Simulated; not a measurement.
```yaml
crystal:
  periodic: [false, false, false]
  atoms:
    - {symbol: F, position_ang: [0.367597, 0.494069, -2.451223]}
    - {symbol: H, position_ang: [-0.014344, 1.049108, -1.810023]}
    - {symbol: C, position_ang: [0.636647, -1.968910, 0.827409]}
    - {symbol: Zn, position_ang: [-0.013390, -0.194718, 0.402626]}
    - {symbol: C, position_ang: [-0.705315, 1.614989, 0.092929]}
    - {symbol: H, position_ang: [0.075932, -2.413353, 1.653398]}
    - {symbol: H, position_ang: [1.691110, -1.939318, 1.113559]}
    - {symbol: H, position_ang: [0.543091, -2.626714, -0.040084]}
    - {symbol: H, position_ang: [-1.086592, 1.991427, 1.046868]}
    - {symbol: H, position_ang: [0.054597, 2.335157, -0.230831]}
    - {symbol: H, position_ang: [-1.549331, 1.658362, -0.604630]}
basis:
  gaussian: {orbitals: "def2-TZVPPD.json"}
hamiltonian: {xc: pbe0, dispersion: d4}
```

Work out the structure from the coordinates.

It has 11 atoms: 2 carbon, 7 hydrogen, 1 fluorine and 1 zinc (C₂H₇FZn). As SMILES it reads `F.[CH3][Zn][CH3]`. Judged by distances it falls into 2 fragments: HF, C2H6Zn. Coordination: 2 C tetrahedral; 1 Zn linear.

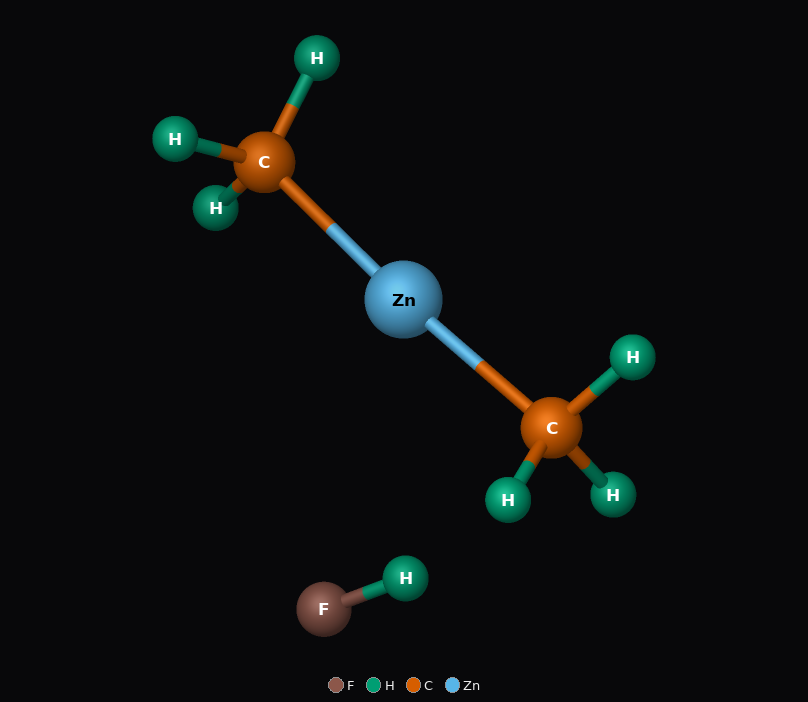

Source: calculation with the program.

The PBE0-D4/def2-TZVPPD run behind this (11 atoms in its input) took 2.1 s of wall time on one NVIDIA H100 GPU, with 2 threads (processor not recorded). The GPU was shared, and the program was a development build.
